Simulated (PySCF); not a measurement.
# C$_{2}$H$_{6}$OSSi: one change and its effect

System: C$_{2}$H$_{6}$OSSi.
Method of run 1: TDDFT PBE0/6-31G*, vertical, gas phase, core orbitals frozen in the response (PySCF 2.14.0).

The geometry comes from this level: PBE0-D3(BJ)/def2-SVP. Text and figures count atoms from 1; the logs count them from 0 in places.

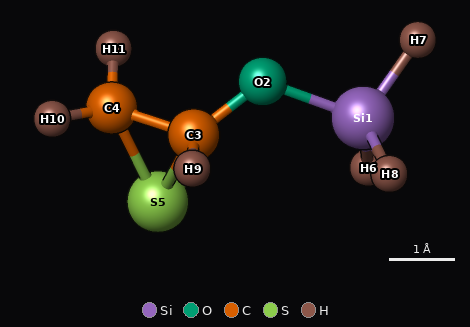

**Figure 1.** The structure as given in the input (ball-and-stick view, seen at a tilt; atoms are numbered from 1 in the order of the input).

**The input, run 1**
```
{"job": {"kind": "uv", "xc": "PBE0", "basis": "6-31G*"}, "charge": 0, "multiplicity": 1}
Si     2.028832     0.152502    -0.358424
O      0.443089     0.015241     0.186259
C     -0.456509    -0.859663    -0.357150
C     -1.853796    -0.413005    -0.471024
S     -1.029840    -0.609177    -2.078457
H      2.057667     0.606826    -1.777438
H      2.667700     1.150062     0.538317
H      2.718618    -1.169558    -0.244680
H     -0.266507    -1.915059    -0.114407
H     -2.659253    -1.122820    -0.254791
H     -2.046534     0.620723    -0.165720
```

The first line tells a small driver script what to run in PySCF; the rest is the geometry in Å.

Launched with:
```bash
OMP_NUM_THREADS=1 python <driver script> task.json out
```

Hardware: 1 CPU thread, shared host.

**Output (run 1)**
```
coarse grid: 10232 points
cycle   1  E = -842.2366187800  dE =  5.733e-01  |g| = 5.934e-01  |ddm| = 3.149e+00
cycle   2  E = -842.1444839111  dE =  9.213e-02  |g| = 9.217e-01  |ddm| = 1.239e+00
cycle   3  E = -842.3058997279  dE = -1.614e-01  |g| = 7.597e-02  |ddm| = 7.940e-01
cycle   4  E = -842.3070705212  dE = -1.171e-03  |g| = 3.843e-02  |ddm| = 1.477e-01
cycle   5  E = -842.3074729369  dE = -4.024e-04  |g| = 1.225e-02  |ddm| = 5.749e-02
cycle   6  E = -842.3075103739  dE = -3.744e-05  |g| = 2.158e-03  |ddm| = 1.363e-02
cycle   7  E = -842.3075115262  dE = -1.152e-06  |g| = 6.682e-04  |ddm| = 3.281e-03
final grid: 89528 points
cycle   8  E = -842.2457238080  dE = -1.821e-06  |g| = 9.349e-03  |ddm| = 1.858e-02
cycle   9  E = -842.2456941321  dE =  2.968e-05  |g| = 1.428e-02  |ddm| = 2.258e-02
cycle  10  E = -842.2457451511  dE = -5.102e-05  |g| = 6.034e-04  |ddm| = 1.454e-02
cycle  11  E = -842.2457452421  dE = -9.096e-08  |g| = 2.349e-04  |ddm| = 9.724e-04
cycle  12  E = -842.2457452538  dE = -1.172e-08  |g| = 4.130e-05  |ddm| = 2.414e-04
cycle  13  E = -842.2457452542  dE = -3.586e-10  |g| = 1.533e-05  |ddm| = 6.429e-05
converged SCF energy = -842.2457452542

Static polarisability (au): isotropic 58.678, principal 48.361 58.248 69.426

Singlet excitations
state   eV       nm        f      main configurations
  1   5.1308    241.6   0.00013   H->L 0.80, H->L+1 0.20
  2   6.1637    201.2   0.01481   H->L+1 0.77, H->L 0.19
  3   7.0208    176.6   0.00560   H->L+2 0.71, H-1->L 0.19
  4   7.1157    174.2   0.02427   H-1->L 0.49, H->L+2 0.22, H-1->L+1 0.20
  5   7.3674    168.3   0.08230   H-1->L+1 0.66, H-1->L 0.21
  6   7.5049    165.2   0.02858   H-2->L 0.93
  7   7.7663    159.6   0.01320   H-2->L+1 0.84
  8   7.8158    158.6   0.00655   H->L+3 0.48, H->L+4 0.43
  9   7.9375    156.2   0.00903   H->L+4 0.47, H->L+3 0.46
 10   8.3638    148.2   0.11333   H-1->L+2 0.78

Triplet excitations (Tamm-Dancoff, eV): 4.6310 5.8265 5.8437 6.1301
```

The input of run 2 differs as follows (lines with − go, lines with + come):
```diff
-"basis": "6-31G*"
+"basis": "def2-SVP"
```

What does this change do to the results?

The total energy of run 2 is 181.7 kcal/mol higher, which measures the change of settings and not a stability. The LUMO goes from 0.33 to 0.39 eV. The dipole moment goes from 1.42 to 1.22 D. The lowest excitation goes from 5.13 to 5.21 eV. The strongest computed line goes from 8.36 to 7.62 eV (the strongest in each run, whichever transition that is). The number of SCF iterations is the same. The basis functions go from 90 to 108.

**Output (run 2)**
```
coarse grid: 10232 points
cycle   1  E = -841.7887994715  dE =  5.355e-01  |g| = 5.908e-01  |ddm| = 3.419e+00
cycle   2  E = -841.6960273817  dE =  9.277e-02  |g| = 9.203e-01  |ddm| = 1.389e+00
cycle   3  E = -841.8563694329  dE = -1.603e-01  |g| = 7.511e-02  |ddm| = 8.971e-01
cycle   4  E = -841.8574048034  dE = -1.035e-03  |g| = 4.004e-02  |ddm| = 1.537e-01
cycle   5  E = -841.8578291998  dE = -4.244e-04  |g| = 1.186e-02  |ddm| = 6.169e-02
cycle   6  E = -841.8578642864  dE = -3.509e-05  |g| = 2.179e-03  |ddm| = 1.337e-02
cycle   7  E = -841.8578653885  dE = -1.102e-06  |g| = 7.733e-04  |ddm| = 3.507e-03
final grid: 89528 points
cycle   8  E = -841.9560991040  dE = -6.025e-06  |g| = 9.453e-03  |ddm| = 2.335e-02
cycle   9  E = -841.9560709153  dE =  2.819e-05  |g| = 1.432e-02  |ddm| = 2.267e-02
cycle  10  E = -841.9561196791  dE = -4.876e-05  |g| = 5.622e-04  |ddm| = 1.462e-02
cycle  11  E = -841.9561197614  dE = -8.236e-08  |g| = 1.985e-04  |ddm| = 9.300e-04
cycle  12  E = -841.9561197697  dE = -8.264e-09  |g| = 5.453e-05  |ddm| = 2.439e-04
cycle  13  E = -841.9561197704  dE = -6.603e-10  |g| = 1.477e-05  |ddm| = 8.346e-05
converged SCF energy = -841.9561197704

Static polarisability (au): isotropic 60.433, principal 50.801 59.737 70.762

Singlet excitations
state   eV       nm        f      main configurations
  1   5.2142    237.8   0.00032   H->L 0.83, H->L+1 0.17
  2   6.3154    196.3   0.01310   H->L+1 0.80, H->L 0.16
  3   7.1861    172.5   0.00742   H->L+2 0.59, H-1->L 0.18
  4   7.2613    170.7   0.03810   H-1->L 0.55, H->L+2 0.23, H-1->L+1 0.12
  5   7.5336    164.6   0.02427   H-1->L+1 0.52, H->L+3 0.26
  6   7.6171    162.8   0.05094   H-2->L 0.48, H->L+3 0.23
  7   7.6665    161.7   0.01678   H-2->L 0.39, H->L+3 0.32, H-1->L+1 0.14
  8   7.6878    161.3   0.01307   H->L+4 0.80
  9   7.9988    155.0   0.01229   H-2->L+1 0.87
 10   8.1954    151.3   0.00417   H->L+6 0.39, H->L+5 0.32, H->L+7 0.13

Triplet excitations (Tamm-Dancoff, eV): 4.6752 5.9395 6.0144 6.3205
```

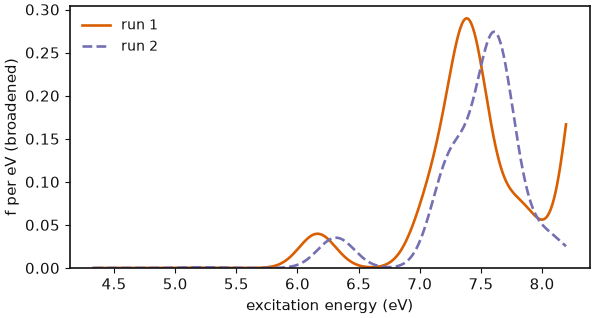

**Figure 2.** Absorption of the two runs from their computed states, each broadened by a Gaussian of 0.35 eV full width; the range ends where the shorter list of states ends.

**The two runs side by side**

| quantity | run 1 | run 2 |
| --- | --- | --- |
| outcome | converged | converged |
| total energy (hartree) | −842.245745 | −841.956120 |
| HOMO (eV) | −6.61 | −6.64 |
| LUMO (eV) | 0.33 | 0.39 |
| dipole moment (D) | 1.42 | 1.22 |
| lowest excitation (eV) | 5.13 | 5.21 |
| SCF iterations | 13 | 13 |
| strongest computed line (eV) | 8.36 | 7.62 |
| basis functions | 90 | 108 |
| wall time (shared host) | 6.9 s | 8.1 s |

Hardware used for the timed runs behind this: one thread of Arm Neoverse V2. The machines were shared with other jobs.
